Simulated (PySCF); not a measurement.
**H$_{8}$P$_{4}$Si$_{2}$ (SMILES [SiH3]P1PP([SiH3])P1): density, localisation and related maps**

Input file:

```
{"job": {"kind": "nmr", "xc": "PBE0", "basis": "pcSseg-1"}, "charge": 0, "multiplicity": 1}
Si     3.057727     0.133704     0.678836
P      0.913389    -0.558955     0.878095
P      0.376263    -0.456494    -1.250405
P     -1.154549     1.058447    -0.722572
Si    -2.811038    -0.264381     0.079137
P      0.010222     1.428482     1.127275
H      3.183802     1.231045    -0.287441
H      3.801405    -1.048369     0.234895
H      3.438891     0.570805     2.024531
H     -0.438389    -1.592242    -1.238922
H     -3.685171     0.637259     0.833951
H     -3.444400    -0.831959    -1.113369
H     -2.300506    -1.334704     0.952120
H     -0.948325     1.026888     2.061728
```

Launched as:

```sh
OMP_NUM_THREADS=1 python probes_run.py task.json out
```

Geometry: GFN2-xTB.

Level of theory: PBE0/pcSseg-1, SCF density, gas phase, non-relativistic (PySCF 2.14.0).

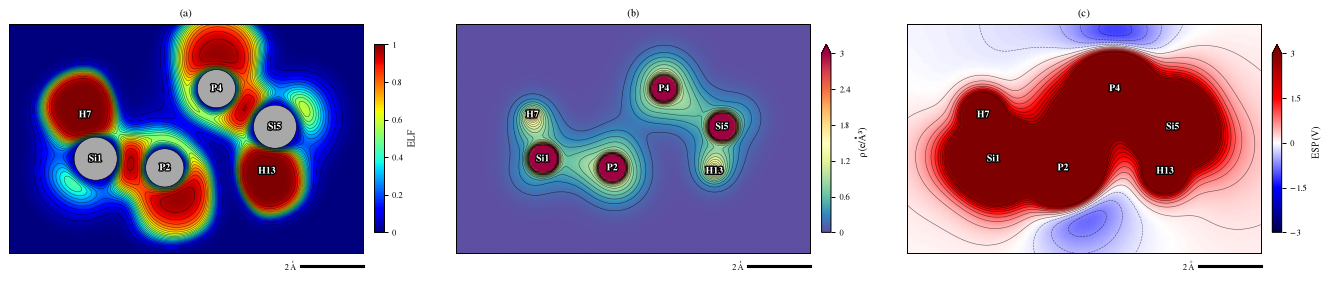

Figure 1. (a) electron localisation function; (b) electron density; (c) electrostatic potential on the plane of atoms P2, Si1 and H7. Grey discs cover the atomic cores in the ELF map.

**What do the fields say about this system?**

- The section cuts through Si, P and H sites.
- Si–P (2.26 Å): ρ at the midpoint is about 0.73 e/Å³, with its minimum of 0.64 e/Å³ about 0.8 Å from Si; the ELF peaks at about 0.95 between the atoms (a shared electron pair).
- Si–H (1.47 Å): the density is about 0.81 e/Å³ at the midpoint; the ELF climbs to about 1 towards the hydrogen, as it does in any bond to H.
- The ELF also peaks beside P2 and P4, away from the bonds: lone-pair regions.
- In this plane, outside the dense part of the molecule, the potential is most negative (−1.1 V) near P4.

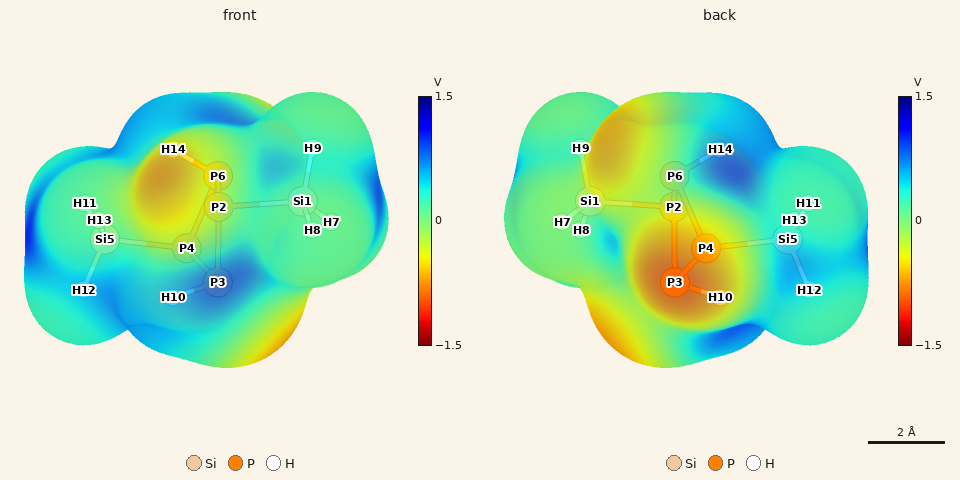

Figure 2. The electrostatic potential painted on the density surface at 0.001 e/bohr³, seen from the front and from behind; the colour scale runs from red (negative) to blue (positive).

**Where is the surface potential most negative and most positive?**

The most negative region (about −0.9 V) lies over P4, the most positive (about +1.0 V) over Si5.

**How polar is the molecule by this calculation?**

Its dipole moment is 1.53 D.

Cost: the PBE0/pcSseg-1 NMR shielding run behind this (14 atoms in its input) took 37 s (wall time) on one thread of Arm Neoverse V1, with a peak memory of 0.84 GiB. The host was shared with other jobs.
